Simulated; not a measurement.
## Ti₃₄Ga₂O₇₂: single-point calculation (part 1 of 2)

System: Ti₃₄Ga₂O₇₂ (defect cell, 108 atoms in the cell).
Method: DFT, HSE06, PAW, plane waves (unnamed code).

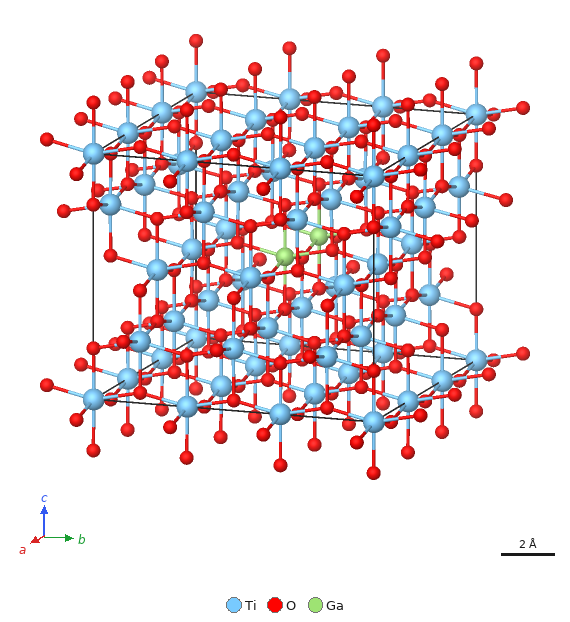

Figure 1. The structure as given in the input (ball-and-stick view of the cell of the calculation, seen slightly off an axis; bonded neighbours outside the cell are drawn too). An atom can appear more than once, as a periodic image. Near neighbours in the periodic cell (some may lie outside the picture): Ti has 6 O at 1.87 to 2.03 Å; O has 3 Ti at 1.91 to 2.03 Å; O has 1 Ga at 1.95 to 2.03 Å and 2 Ti at 1.87 to 1.98 Å; O has 2 Ga at 1.92 Å and 1 Ti at 1.94 Å; Ga has 6 O at 1.92 to 2.03 Å.

**The input**
```yaml
crystal:
  lattice:
    - [11.311282, 0.000005, -0.000027]
    - [0.000005, 11.311282, -0.000027]
    - [-0.000023, -0.000023, 9.548388]
  atoms:
    - { symbol: Ti, position: [0.999914, 0.001118, 0.999587] }
    - { symbol: Ti, position: [0.999051, 0.335051, 0.000725] }
    - { symbol: Ti, position: [0.999054, 0.667164, 0.000586] }
    - { symbol: Ti, position: [0.332414, 0.001228, 0.999101] }
    - { symbol: Ti, position: [0.332309, 0.335167, 0.000413] }
    - { symbol: Ti, position: [0.332277, 0.667360, 0.000178] }
    - { symbol: Ti, position: [0.664922, 0.001002, 0.999519] }
    - { symbol: Ti, position: [0.665606, 0.334920, 0.000454] }
    - { symbol: Ti, position: [0.665459, 0.667223, 0.000317] }
    - { symbol: Ti, position: [0.000825, 0.166404, 0.250083] }
    - { symbol: Ti, position: [0.001807, 0.499803, 0.252911] }
    - { symbol: Ti, position: [0.000750, 0.833190, 0.249975] }
    - { symbol: Ti, position: [0.333981, 0.166352, 0.249866] }
    - { symbol: Ti, position: [0.333948, 0.499811, 0.252223] }
    - { symbol: Ti, position: [0.334053, 0.833350, 0.249875] }
    - { symbol: Ti, position: [0.667171, 0.166350, 0.249873] }
    - { symbol: Ti, position: [0.666198, 0.499846, 0.252637] }
    - { symbol: Ti, position: [0.667151, 0.833104, 0.250031] }
    - { symbol: Ti, position: [0.167150, 0.999521, 0.747161] }
    - { symbol: Ti, position: [0.167214, 0.334005, 0.749940] }
    - { symbol: Ti, position: [0.167223, 0.664966, 0.749921] }
    - { symbol: Ti, position: [0.500351, 0.999591, 0.747083] }
    - { symbol: Ti, position: [0.500467, 0.334185, 0.750058] }
    - { symbol: Ti, position: [0.500456, 0.664850, 0.749699] }
    - { symbol: Ti, position: [0.833822, 0.999547, 0.750673] }
    - { symbol: Ti, position: [0.833835, 0.332920, 0.750233] }
    - { symbol: Ti, position: [0.833856, 0.665999, 0.750281] }
    - { symbol: Ti, position: [0.166279, 0.169748, 0.500450] }
    - { symbol: Ti, position: [0.166196, 0.831497, 0.500729] }
    - { symbol: Ti, position: [0.499373, 0.169608, 0.500485] }
    - { symbol: Ti, position: [0.499068, 0.831535, 0.500807] }
    - { symbol: Ti, position: [0.832774, 0.167367, 0.500037] }
    - { symbol: Ti, position: [0.833135, 0.500525, 0.499416] }
    - { symbol: Ti, position: [0.832576, 0.834097, 0.500186] }
    - { symbol: O, position: [0.000373, 0.000331, 0.207643] }
    - { symbol: O, position: [0.999503, 0.333242, 0.207891] }
    - { symbol: O, position: [0.999299, 0.667398, 0.208184] }
    - { symbol: O, position: [0.333732, 0.000375, 0.207466] }
    - { symbol: O, position: [0.333842, 0.332891, 0.207255] }
    - { symbol: O, position: [0.333730, 0.667706, 0.207766] }
    - { symbol: O, position: [0.666973, 0.000251, 0.207648] }
    - { symbol: O, position: [0.668231, 0.333210, 0.208076] }
    - { symbol: O, position: [0.668291, 0.667383, 0.208043] }
    - { symbol: O, position: [0.999480, 0.165996, 0.457267] }
    - { symbol: O, position: [0.998582, 0.500547, 0.457546] }
    - { symbol: O, position: [0.999403, 0.835195, 0.457641] }
    - { symbol: O, position: [0.333290, 0.165330, 0.457209] }
    - { symbol: O, position: [0.333381, 0.500827, 0.455314] }
    - { symbol: O, position: [0.333120, 0.836150, 0.457363] }
    - { symbol: O, position: [0.667087, 0.165756, 0.457362] }
    - { symbol: O, position: [0.667813, 0.501339, 0.457436] }
    - { symbol: O, position: [0.666857, 0.834864, 0.457640] }
    - { symbol: O, position: [0.999768, 0.166963, 0.041696] }
    - { symbol: O, position: [0.999656, 0.500508, 0.041219] }
    - { symbol: O, position: [0.999563, 0.833806, 0.041989] }
    - { symbol: O, position: [0.332757, 0.166839, 0.041384] }
    - { symbol: O, position: [0.332719, 0.500543, 0.039803] }
    - { symbol: O, position: [0.332811, 0.833967, 0.041703] }
    - { symbol: O, position: [0.665834, 0.166929, 0.041897] }
    - { symbol: O, position: [0.665898, 0.500416, 0.041275] }
    - { symbol: O, position: [0.665894, 0.833806, 0.041935] }
    - { symbol: O, position: [0.999989, 0.999771, 0.791902] }
    - { symbol: O, position: [0.999467, 0.332516, 0.792635] }
    - { symbol: O, position: [0.999446, 0.667125, 0.792690] }
    - { symbol: O, position: [0.333182, 0.999869, 0.791410] }
    - { symbol: O, position: [0.333233, 0.331839, 0.792483] }
    - { symbol: O, position: [0.333222, 0.667404, 0.792827] }
    - { symbol: O, position: [0.666481, 0.999907, 0.791917] }
    - { symbol: O, position: [0.667044, 0.332123, 0.792953] }
    - { symbol: O, position: [0.666930, 0.667086, 0.792880] }
    - { symbol: O, position: [0.166660, 0.167368, 0.291497] }
    - { symbol: O, position: [0.166414, 0.500486, 0.287481] }
    - { symbol: O, position: [0.166523, 0.832522, 0.291513] }
    - { symbol: O, position: [0.500185, 0.167440, 0.291512] }
    - { symbol: O, position: [0.500301, 0.500192, 0.287197] }
    - { symbol: O, position: [0.500062, 0.832420, 0.291711] }
    - { symbol: O, position: [0.833409, 0.166690, 0.291691] }
    - { symbol: O, position: [0.833288, 0.499734, 0.292091] }
    - { symbol: O, position: [0.833269, 0.833490, 0.291983] }
    - { symbol: O, position: [0.166502, 0.000618, 0.958170] }
    - { symbol: O, position: [0.166313, 0.334531, 0.958953] }
    - { symbol: O, position: [0.166239, 0.667090, 0.959159] }
    - { symbol: O, position: [0.499709, 0.000657, 0.958156] }
    - { symbol: O, position: [0.499864, 0.334575, 0.959060] }
    - { symbol: O, position: [0.499818, 0.666922, 0.959447] }
    - { symbol: O, position: [0.833141, 0.000672, 0.957827] }
    - { symbol: O, position: [0.833168, 0.334302, 0.958783] }
    - { symbol: O, position: [0.833125, 0.667141, 0.958830] }
    - { symbol: O, position: [0.165552, 0.000250, 0.543520] }
    - { symbol: O, position: [0.165666, 0.331318, 0.542565] }
    - { symbol: O, position: [0.165441, 0.669370, 0.542781] }
    - { symbol: O, position: [0.500286, 0.000185, 0.543528] }
    - { symbol: O, position: [0.500378, 0.331231, 0.542667] }
    - { symbol: O, position: [0.499367, 0.669255, 0.543078] }
    - { symbol: O, position: [0.832862, 0.000197, 0.542634] }
    - { symbol: O, position: [0.832570, 0.332724, 0.542970] }
    - { symbol: O, position: [0.832785, 0.667687, 0.542885] }
    - { symbol: O, position: [0.166849, 0.167260, 0.708856] }
    - { symbol: O, position: [0.166705, 0.500151, 0.710950] }
    - { symbol: O, position: [0.167085, 0.833091, 0.709052] }
    - { symbol: O, position: [0.500153, 0.167223, 0.708859] }
    - { symbol: O, position: [0.500087, 0.499999, 0.711035] }
    - { symbol: O, position: [0.500302, 0.833073, 0.709188] }
    - { symbol: O, position: [0.833703, 0.166544, 0.708331] }
    - { symbol: O, position: [0.833717, 0.500091, 0.708876] }
    - { symbol: O, position: [0.833495, 0.833614, 0.708560] }
    - { symbol: Ga, position: [0.167686, 0.500491, 0.499951] }
    - { symbol: Ga, position: [0.498763, 0.500318, 0.500091] }
  symmetry: { detect: false }
kpoints:
  mp_grid: { grid: [1, 1, 1], shift: [0.25, 0.25, 0.25] }
hamiltonian:
  xc: hse06
scf:
  occupations: { method: fermi_dirac, width: 0.01 }
output:
  forces: true
  eigenvalues: true
  populations: true
  eigenstates: { kpoints: [[0.25, 0.25, 0.25]], e_range: [-6.0, 6.0], localisation: true }
```

Hardware: 1 × NVIDIA H100 80GB HBM3, 4 threads of AMD EPYC, 65 GiB of memory available, shared host.

Command:
```bash
dft run in.yaml --threads 4 --pin off --max-ram 61750MiB --runs-dir r --events-out ev --progress --plain --backend cuda --devices 0, --max-vram 37GiB
```

**What the program printed**
```
Pseudopotentials: kind: paw
Functional definition: HSE06
  parameter a = 0.25
  parameter omega = 0.11/bohr
  exchange = pbe_x - a*pbe_x_sr(omega) + a*exact_x_sr(omega)
  correlation = pbe_c
Crystal: 108 atoms, lattice volume = 1221.669 Å³
Basis set: ecut = 420 eV, 23803 PW (Γ), exchange–correlation on 160×160×128 points (8 copies of the dense FFT grid, shifted against one another)
Bands: 541, of which v1, the nominal top of the filled ones, is band 433 counted from 1 (432 counted from 0)
Symmetry: 1 space group operations
k-points: 1
Non-local potential: Ti, projectors of the file, l = 0: 3, l = 1: 2, l = 2: 3, l = 3: 1
Non-local potential: O, projectors of the file, l = 0: 2, l = 1: 2, l = 2: 1
Non-local potential: Ga, projectors of the file, l = 0: 2, l = 1: 2, l = 2: 3, l = 3: 1
PAW form: soft (Blöchl's): semilocal exchange-correlation on the pseudo side does not see the compensation charge
PAW frozen core: Ti, regenerated for the run's functional, and the local potential with it (the file was generated under x = pbe(κ = 0.804, μ = 0.2195149727645171), c = pbe(β = 0.06672455060314922))
PAW frozen core: O, regenerated for the run's functional, and the local potential with it (the file was generated under x = pbe(κ = 0.804, μ = 0.2195149727645171), c = pbe(β = 0.06672455060314922))
PAW frozen core: Ga, regenerated for the run's functional, and the local potential with it (the file was generated under x = pbe(κ = 0.804, μ = 0.2195149727645171), c = pbe(β = 0.06672455060314922))
PAW one-centre angular grid: Ti, 590 points (default); XC on 64 Gauss nodes
PAW one-centre angular grid: O, 110 points (default); XC on 96 Gauss nodes
PAW one-centre angular grid: Ga, 590 points (default); XC on 64 Gauss nodes
Initial density: superposition of atomic densities (neutral atoms: chi_scale 0, normalization atom), corrected by the library's trained network
Initial wavefunctions: pseudopotential atomic-orbital guess
Functional: x = pbe(κ = 0.804, μ = 0.2195149727645171), c = pbe(β = 0.06672455060314922), warm-up for x = pbe(κ = 0.804, μ = 0.2195149727645171) + 0.25 (exact − pbe) at short range (hse, ω = 0.20786987370883472 Å⁻¹), c = pbe(β = 0.06672455060314922); HSE06 as pw.x's `hse` composes it (authors' and Libxc's form: `xc: wpbeh`)
SCF iter   1: F=—  HF=-133548.988981 eV  |F-HF|=—  |Δ(HF+E_count)|=         —  Δρ=1.11e-2  dr2=2.59e0  ethr=1.77e-3  ⟨swp⟩=5.0  Hψ=2232  notcnv=0
preconditioner: auto → none  [insulator: Δε(μ)=0.038 eV  Ē_g=9.950 eV  σ=0.010 eV  W_gap=0.74  n_scr=346 (ndim 8)  ℏωp=25.9 eV  f_vac=0.102  D(μ)=45.81/eV (n_scr^D=362)]
SCF iter   2: F=—  HF=-133551.859418 eV  |F-HF|=—  |Δ(HF+E_count)|=    2.87e0  Δρ=2.37e-2  dr2=1.68e1  ethr=2.99e-4  ⟨swp⟩=8.0  Hψ=1776  notcnv=0  recentre
SCF iter   3: F=—  HF=-133549.063062 eV  |F-HF|=—  |Δ(HF+E_count)|=    2.80e0  Δρ=7.98e-3  dr2=1.10e0  ethr=2.99e-4  ⟨swp⟩=7.0  Hψ=1652  notcnv=0  defer=5
SCF iter   4: F=—  HF=-133548.984034 eV  |F-HF|=—  |Δ(HF+E_count)|=   7.90e-2  Δρ=5.94e-3  dr2=6.28e-1  ethr=1.27e-4  ⟨swp⟩=4.0  Hψ=1092  notcnv=0  defer=5
SCF iter   5: F=—  HF=-133548.973060 eV  |F-HF|=—  |Δ(HF+E_count)|=   1.10e-2  Δρ=6.91e-3  dr2=1.08e0  ethr=7.26e-5  ⟨swp⟩=5.0  Hψ=1109  notcnv=0  defer=5
SCF iter   6: F=—  HF=-133548.931909 eV  |F-HF|=—  |Δ(HF+E_count)|=   4.12e-2  Δρ=5.48e-3  dr2=5.94e-1  ethr=7.26e-5  ⟨swp⟩=7.0  Hψ=1128  notcnv=0  defer=2
SCF iter   7: F=—  HF=-133548.911858 eV  |F-HF|=—  |Δ(HF+E_count)|=   2.01e-2  Δρ=2.44e-3  dr2=1.05e-1  ethr=6.86e-5  ⟨swp⟩=4.0  Hψ=1088  notcnv=0
SCF iter   8: F=—  HF=-133548.914799 eV  |F-HF|=—  |Δ(HF+E_count)|=   2.94e-3  Δρ=1.94e-3  dr2=7.57e-2  ethr=1.21e-5  ⟨swp⟩=7.0  Hψ=1149  notcnv=0  defer=4
SCF iter   9: F=—  HF=-133548.910529 eV  |F-HF|=—  |Δ(HF+E_count)|=   4.27e-3  Δρ=1.06e-3  dr2=2.07e-2  ethr=8.74e-6  ⟨swp⟩=5.0  Hψ=1090  notcnv=0  defer=4
SCF iter  10: F=—  HF=-133548.909123 eV  |F-HF|=—  |Δ(HF+E_count)|=   1.41e-3  Δρ=4.56e-4  dr2=2.58e-3  ethr=2.39e-6  ⟨swp⟩=6.0  Hψ=1071  notcnv=0  defer=4
SCF iter  11: F=—  HF=-133548.909127 eV  |F-HF|=—  |Δ(HF+E_count)|=   4.87e-6  Δρ=2.30e-4  dr2=5.22e-4  ethr=2.98e-7  ⟨swp⟩=6.0  Hψ=1086  notcnv=0  defer=5
SCF iter  12: F=—  HF=-133548.909150 eV  |F-HF|=—  |Δ(HF+E_count)|=   2.23e-5  Δρ=1.98e-4  dr2=4.97e-4  ethr=6.03e-8  ⟨swp⟩=5.0  Hψ=1073  notcnv=0  defer=5
SCF iter  13: F=—  HF=-133548.909129 eV  |F-HF|=—  |Δ(HF+E_count)|=   2.04e-5  Δρ=1.06e-4  dr2=9.56e-5  ethr=5.74e-8  ⟨swp⟩=4.0  Hψ=990  notcnv=0  defer=5
SCF iter  14: F=—  HF=-133548.909137 eV  |F-HF|=—  |Δ(HF+E_count)|=   7.93e-6  Δρ=1.02e-4  dr2=1.92e-4  ethr=1.10e-8  ⟨swp⟩=6.0  Hψ=1004  notcnv=0  defer=4
SCF iter  15: F=—  HF=-133548.909129 eV  |F-HF|=—  |Δ(HF+E_count)|=   7.83e-6  Δρ=4.08e-5  dr2=2.03e-5  ethr=1.10e-8  ⟨swp⟩=4.0  Hψ=989  notcnv=0  defer=4
SCF iter  16: F=—  HF=-133548.909129 eV  |F-HF|=—  |Δ(HF+E_count)|=   8.18e-7  Δρ=1.99e-5  dr2=2.76e-6  ethr=2.35e-9  ⟨swp⟩=5.0  Hψ=994  notcnv=0  defer=4
SCF iter  17: F=—  HF=-133548.909129 eV  |F-HF|=—  |Δ(HF+E_count)|=   1.23e-7  Δρ=1.29e-5  dr2=1.12e-6  ethr=3.19e-10  ⟨swp⟩=5.0  Hψ=1061  notcnv=0  defer=4
SCF iter  18: F=—  HF=-133548.909129 eV  |F-HF|=—  |Δ(HF+E_count)|=   2.44e-7  Δρ=1.04e-5  dr2=9.42e-7  ethr=1.29e-10  ⟨swp⟩=5.0  Hψ=992  notcnv=0  defer=4
SCF iter  19: F=—  HF=-133548.909129 eV  |F-HF|=—  |Δ(HF+E_count)|=   9.50e-8  Δρ=7.05e-6  dr2=3.22e-7  ethr=1.09e-10  ⟨swp⟩=4.0  Hψ=987  notcnv=0  defer=4
SCF iter  20: F=—  HF=-133548.909129 eV  |F-HF|=—  |Δ(HF+E_count)|=   1.09e-7  Δρ=4.86e-6  dr2=1.37e-7  ethr=3.72e-11  ⟨swp⟩=4.0  Hψ=987  notcnv=0  defer=4
Initial density: handed on by an earlier stage of this run
Initial wavefunctions: those handed on with the density
Functional: x = pbe(κ = 0.804, μ = 0.2195149727645171) + 0.25 (exact − pbe) at short range (hse, ω = 0.20786987370883472 Å⁻¹), c = pbe(β = 0.06672455060314922); HSE06 as pw.x's `hse` composes it (authors' and Libxc's form: `xc: wpbeh`)
Exchange kernel: α = 0.2500, screened, ω = 0.2079 Å⁻¹, Wigner–Seitz truncation, v(0) = 932.1254 eV·Å³, q-mesh 1×1×1, nearest image of the exchange supercell L = 9.55 Å, pair-density grid 60×60×48, without the augmentation charges, whose exchange is taken in its separable form (sized by the pseudopotential files, 80×80×64 at the most), smooth part of the exchange summed in real space on grids 56×64
Frozen-core exchange: fock
eigensolver tolerance schedule calibrated: the retry pair's looser diagonalisation under-reported the residual by θ = 0.41 (0.21/decade); ethr = c·dr2/N_el runs at the constant in force after the calibration composes with the one it found (an armed cap, an earlier calibration), c = 2.3e-2
preconditioner: auto → none  [insulator: Δε(μ)=0.150 eV  Ē_g=12.994 eV  σ=0.010 eV  W_gap=1.00  n_scr=346 (ndim 8)  ℏωp=25.9 eV  f_vac=0.101  D(μ)=0.22/eV (n_scr^D=0)]
hybrid outer 1: dexx = +6.889e-1 eV, tail = 3.05e-1 eV
preconditioner: auto → none  [insulator: Δε(μ)=0.203 eV  Ē_g=12.331 eV  σ=0.010 eV  W_gap=1.00  n_scr=346 (ndim 8)  ℏωp=25.9 eV  f_vac=0.103  D(μ)=0.02/eV (n_scr^D=0)]
hybrid outer 2: dexx = +2.147e-2 eV, tail = 4.20e-3 eV, Δε = 1.29e-1 eV (about 9.43e-3 eV left of the loop's levels), ΔF = 1.31e-1 eV/Å (tail 8.94e-2)
preconditioner: auto → none  [insulator: Δε(μ)=0.204 eV  Ē_g=12.256 eV  σ=0.010 eV  W_gap=1.00  n_scr=346 (ndim 8)  ℏωp=25.9 eV  f_vac=0.103  D(μ)=0.02/eV (n_scr^D=0)]
Mixer restart at iter 12: flushing history
SCF iter  23: F=—  HF=-133522.489990 eV  |F-HF|=—  |Δ(HF+E_count)|=   3.11e-9  Δρ=5.51e-7  dr2=7.29e-9  ethr=1.18e-11 (applied; sched 1.00e-12)  ⟨swp⟩=2.0  Hψ=974  notcnv=0
SCF iter  24: F=—  HF=-133522.489990 eV  |F-HF|=—  |Δ(HF+E_count)|=  2.91e-11  Δρ=4.54e-7  dr2=5.32e-9  ethr=1.18e-11 (applied; sched 1.00e-12)  ⟨swp⟩=2.0  Hψ=974  notcnv=0
SCF iter  25: F=—  HF=-133522.489990 eV  |F-HF|=—  |Δ(HF+E_count)|=   1.89e-9  Δρ=2.73e-7  dr2=1.99e-9  ethr=1.18e-11 (applied; sched 1.00e-12)  ⟨swp⟩=2.0  Hψ=974  notcnv=0
SCF iter  26: F=—  HF=-133522.489990 eV  |F-HF|=—  |Δ(HF+E_count)|=  6.40e-10  Δρ=1.82e-7  dr2=6.60e-10  ethr=6.60e-12 (applied; sched 1.00e-12)  ⟨swp⟩=4.0  Hψ=983  notcnv=0
SCF iter  27: F=—  HF=-133522.489990 eV  |F-HF|=—  |Δ(HF+E_count)|=  1.46e-10  Δρ=1.29e-7  dr2=3.66e-10  ethr=6.55e-12 (applied; sched 1.00e-12)  ⟨swp⟩=3.0  Hψ=978  notcnv=0
SCF iter  28: F=-133522.489990 eV  HF=-133522.489990 eV  |F-HF|=1.46e-10  |Δ(HF+E_count)|=  2.91e-11  Δρ=9.42e-8  dr2=2.37e-10  ethr=1.18e-11 (applied; sched 1.00e-12)  ⟨swp⟩=2.0  Hψ=974  notcnv=0
SCF 4 converged in 28 iterations: F = -133522.489990 eV  dr2 = 2.37e-10
  Residual-converged pass: ⟨swp⟩=3.0  Hψ=1072  notcnv=0  max |occ|·‖R‖ = 2.1e-7 eV (tolerance 2.7e-7 eV)  dr2=2.44e-10  dr2_onsite=4.46e-12  max |Δocc| = 2.2e-14
  greatest PAW one-centre occupation: 1.000 electrons in one spin orbital (limit 2), on the Ti atom at site 13 (counted from 0), in its partial waves of l = 0
hybrid outer 3: dexx = +1.856e-4 eV, tail = 1.81e-5 eV, Δε = 9.50e-3 eV (about 2.80e-4 eV left of the loop's levels), ΔF = 2.03e-2 eV/Å (tail 4.35e-3)
```

Time and hardware: the HSE06 single point behind this (108 atoms in its input) took 3 min of wall time on one NVIDIA H100 GPU, with 4 threads of AMD EPYC 7R13. The machine was shared, so the time is rough. The unnamed code was a development build.
